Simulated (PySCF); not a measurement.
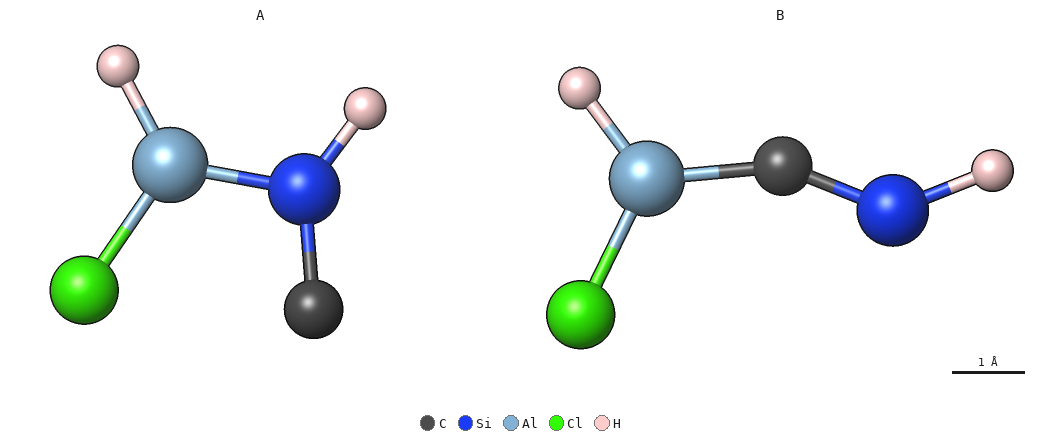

Two geometries of CH2AlClSi, drawn at one scale. One is the start of a relaxation, the other its converged end. A ball-and-stick model, seen face on.

Level of theory: RKS PBE-D4/def2-SVP, density fitting in PySCF. 

### Which of the two is the end point?

Structure B is the relaxed one. The C atom moves most after the best rigid fit: 2.14 Å. By element the largest moves are C 2.14 Å, H 1.74 Å, Si 1.01 Å, Al 0.63 Å, Cl 0.48 Å. Among the contacts that change: Al–Si 1.907 → 3.471 Å, Al–C 2.864 → 1.907 Å, H–Si 1.420 → 1.500 Å, C–Si 1.694 → 1.665 Å. New bonds form, among them: Al–C (2.86 → 1.91 Å). Bonds break, among them: Al–Si (1.91 → 3.47 Å). Among the angles between lasting bonds that change: C–Si–H 138.6° → 136.0°. The energy falls by 4.660 eV in 34 geometry steps.

Timing: the PySCF run behind this (6 atoms in its input) took 3 min of wall time on 2 threads of Intel Xeon at 2.6 GHz. The host was shared with other jobs, which can slow a run.
